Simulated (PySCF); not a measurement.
# C₄H₁₀GeN₂ (SMILES [NH2][Ge]1([NH2])[CH2]C=C[CH2]1): what the fields show

Input file:

```
{"job": {"kind": "uv", "xc": "wB97X-D", "basis": "def2-SVPD", "nstates": 8, "ntriplets": 3}, "charge": 0, "multiplicity": 1}
N      1.195694     1.609585    -1.377163
Ge     0.680802     0.215342    -0.318310
N      2.198043    -0.799618    -0.167954
C     -0.841338    -0.833521    -1.060411
C     -1.787176    -0.933063     0.094318
C     -1.573713    -0.252519     1.210917
C     -0.383432     0.641124     1.352695
H      0.629780     2.443834    -1.338709
H      2.169088     1.869255    -1.341529
H      2.996245    -0.353961     0.262800
H      2.058023    -1.691372     0.286120
H     -1.314048    -0.310182    -1.892067
H     -0.570823    -1.823750    -1.425434
H     -2.648766    -1.579272    -0.011416
H     -2.252690    -0.321867     2.050851
H      0.135526     0.446908     2.291531
H     -0.698213     1.685107     1.373850
```

Launched as:

```sh
OMP_NUM_THREADS=1 python probes_run.py task.json out
```

Geometry: GFN2-xTB.

Computed with PySCF 2.14.0, wB97X-D/def2-SVPD, SCF density, gas phase.

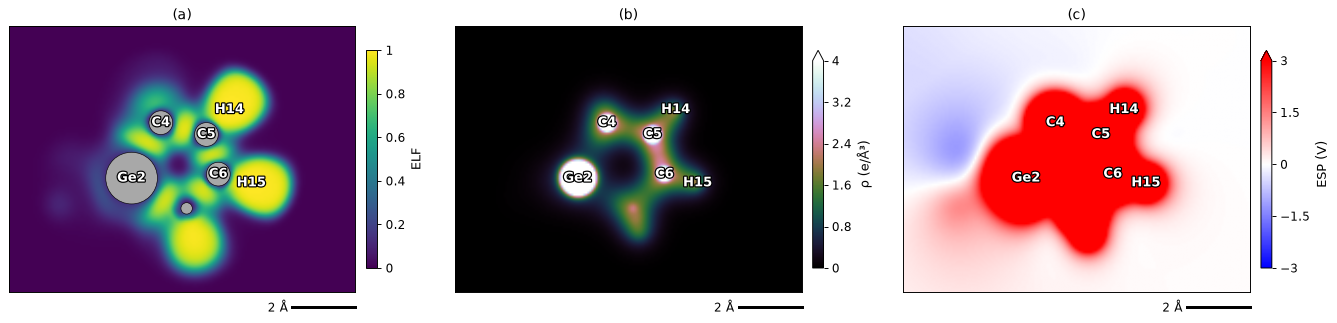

Figure 1. (a) ELF; (b) total electron density; (c) molecular electrostatic potential on the plane of atoms Ge2, C4 and C5. Grey discs cover the atomic cores in the ELF map.

> Describe what can be read from this map.

- The section cuts through Ge, C and H sites.
- C–C (1.32 Å): ρ at the midpoint is about 2.3 e/Å³; the ELF peaks at about 0.95 between the atoms (a short, multiple covalent bond).
- C–Ge (1.99 Å): ρ at the midpoint is about 0.85 e/Å³; the ELF peaks at about 0.95 in the valence shell of C, 0.7 Å from its nucleus, and is about 0.75 at the midpoint.
- C–C (1.50 Å): the density is about 1.7 e/Å³ at the midpoint; the ELF peaks at about 0.95 between the atoms; a covalent bond.
- C–H (1.08 Å): ρ is about 2 e/Å³ halfway; the ELF climbs to about 1 towards the hydrogen, as it does in any bond to H: a covalent bond by its length.
- In this plane, outside the dense part of the molecule, the potential is most negative (−1.2 V) near N1, which lies off the plane.

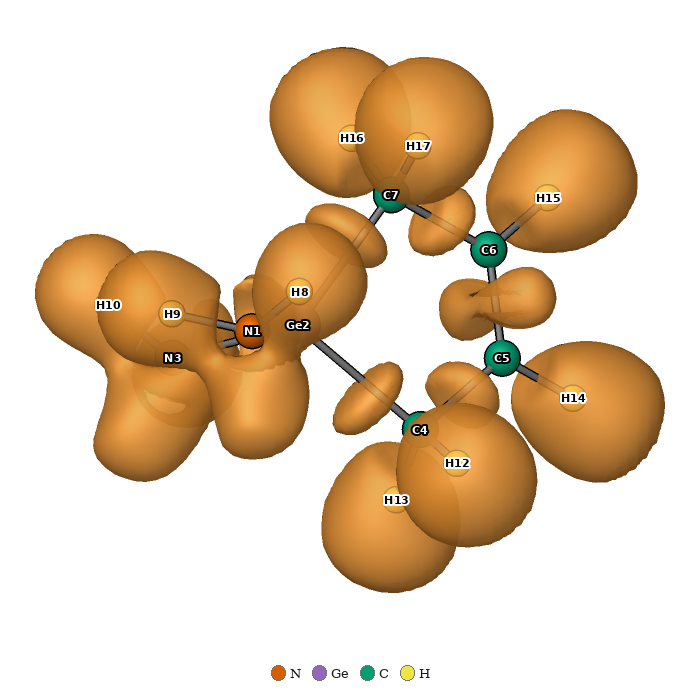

Figure 2. Isosurface of the electron localisation function at 0.8 (orange), seen at an oblique angle. Only the valence region is drawn (cores and ρ < 0.01 e/Å³ removed).

> What do the ELF domains correspond to?

At this value the surface marks out three regions between bonded C–C atoms (shared pairs), six regions around hydrogen nuclei, two lobes of the valence shell of C pointing towards Ge (polar bonds) and two joined regions spread over several atoms (H, N), in which their bonds and any lone pairs are merged. Along the contacts the grid gives the following. Ge–N (1.82 Å): the ELF peaks at about 0.90 in the valence shell of N, 0.6 Å from its nucleus, and is about 0.50 at the midpoint.

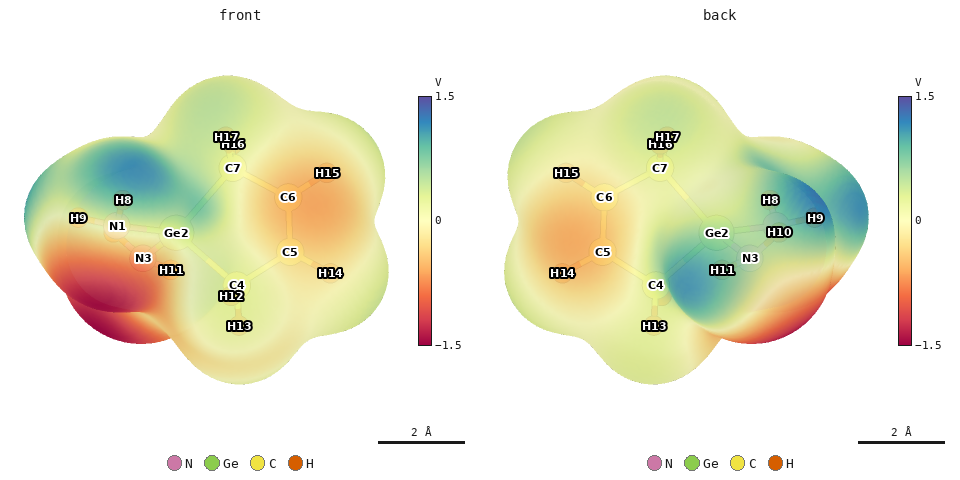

Figure 3. The electrostatic potential painted on the density surface at 0.001 e/bohr³, seen from the front and from behind; red is negative and blue positive.

> Which sites attract a positive test charge, and which a negative one?

A positive charge is drawn to the negative regions and a negative charge to the positive ones. The most negative region (about −1.4 V) lies over N1 and N3, the most positive (about +1.2 V) over H10.

> How polar is the molecule by this calculation?

Its dipole moment is 1.78 D.

Run time: the TDDFT wB97X-D/def2-SVPD run behind this (17 atoms in its input) needed 82 s (wall time) on one thread of Arm Neoverse V2, with a peak memory of 1 GiB. The host was shared with other jobs.
